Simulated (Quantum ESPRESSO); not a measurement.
# Which band structure is which?

PdS₂ and PdTe₂ in single layers of one structure, both from a PBE calculation by Quantum ESPRESSO. They differ in one element alone, S and Te, which stand in one column of the periodic table. Each panel has its zero at its own valence-band top.

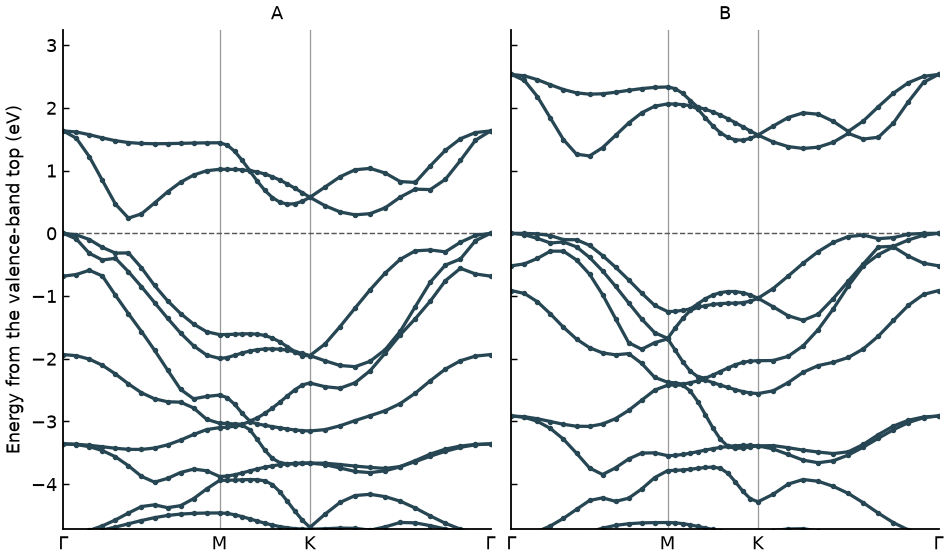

**Which panel shows which compound? The gap falls down the column in these runs.**

A is PdTe₂ and B is PdS₂.

| compound | a (Å) | gap on the path (eV) | kind | valence top | conduction bottom |
| --- | --- | --- | --- | --- | --- |
| PdS₂ | 3.56 | 1.23 | indirect | Γ | between M and Γ (about 50 % of the way from M) |
| PdTe₂ | 4.04 | 0.24 | indirect | Γ | between Γ and M (about 42 % of the way from Γ) |

Both gaps are indirect on this path. Spin–orbit coupling is left out, which matters most for the heaviest of them.

Wall times in the study that this comes from, which may hold more runs than are used here (Quantum ESPRESSO's pw.x, PBE, 3 atoms, cutoff 40 Ry), all on 4 MPI ranks of Arm Neoverse V1, shared host:

| run | formula | k-mesh | wall time |
| --- | --- | --- | --- |
| SCF | PdS2 | 12×12×1 | 17 s |
| bands at fixed density | PdS2 | – | 22 s |
| SCF | Te2Pd | 12×12×1 | 15 s |
| bands at fixed density | Te2Pd | – | 19 s |

Each time is that of one step. Some steps read the files of earlier runs, which need not all be listed here.

[This study's Quantum ESPRESSO runs used version 7.5.]
